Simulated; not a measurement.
**Redistribution: C4H11N + C4H8O → C4H10O + C4H9N**

Species: C4H11N (butylamine) `CCCCN`, singlet; C4H8O (cyclobutanol) `OC1CCC1`, singlet; C4H10O (1-butanol) `CCCCO`, singlet; C4H9N `NC1CCC1`, singlet. The partners trade NH2 for OH; both sit on C, so the bond types are kept.

Shapes, held fixed at every level: PBE0-D4/def2-TZVP. Flexible molecules stand in one conformer, not always the lowest. Programs: an electronic-structure code. Electronic energies: no zero-point or thermal term.

```
               level                    kind  ΔE (kJ/mol)  less CCSD(T)/CBS estimate
       HF/def2-TZVPP            Hartree–Fock         -0.5                       -3.7
  PBE0-D4/def2-TZVPP           global hybrid         +3.7                       +0.5
  wB97M-V/def2-TZVPP  range-separated hybrid         +4.3                       +1.1
   B2PLYP/def2-TZVPP           double hybrid         +2.3                       -0.9
      MP2/def2-TZVPP     perturbation theory         +3.9                       +0.7
  CCSD(T)/def2-TZVPP   coupled cluster or CI         +3.4                       +0.2
     CCSD/def2-TZVPP   coupled cluster or CI         +2.9                       -0.3
CCSD(T)/CBS estimate   coupled cluster or CI         +3.2                        0.0
```

The highest level, CCSD(T)/CBS estimate, gives ΔE = +3.2 kJ/mol; the levels span -0.5 to +4.3. That is about zero within the method's error. They disagree on the sign: 7 of 8 are positive. The column of differences is taken from that level and isn't an error. No measured value is set beside it here. The CBS estimate extrapolates MP2 from def2-TZVPP and def2-QZVPP and adds CCSD(T) − MP2 in the triple-zeta set, cores frozen.

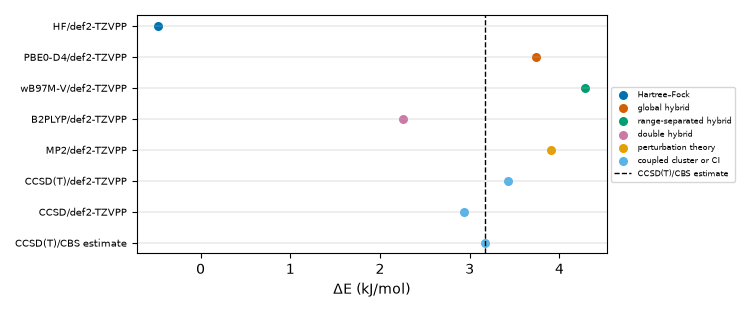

The values of the table, level by level.

Time and hardware: 19 of the runs behind this (inputs of 13 to 16 atoms) took 1.9 s to 16 min of wall time each (median 8 s), on 4 threads of various Arm Neoverse and Intel Xeon processors. Among them: PBE0-D4/def2-TZVPP single point (4 runs), 1.9 to 3.4 s each; CCSD(T)/def2-TZVPP single point (4 runs), 2.6 to 16 min each. Launch command: `dft run in.yaml --threads 4 --pin off --events-out ev --progress --plain --max-ram 10444MiB`. The times give a sense of scale, and aren't a controlled comparison. The hosts were shared, and the program was a development build.
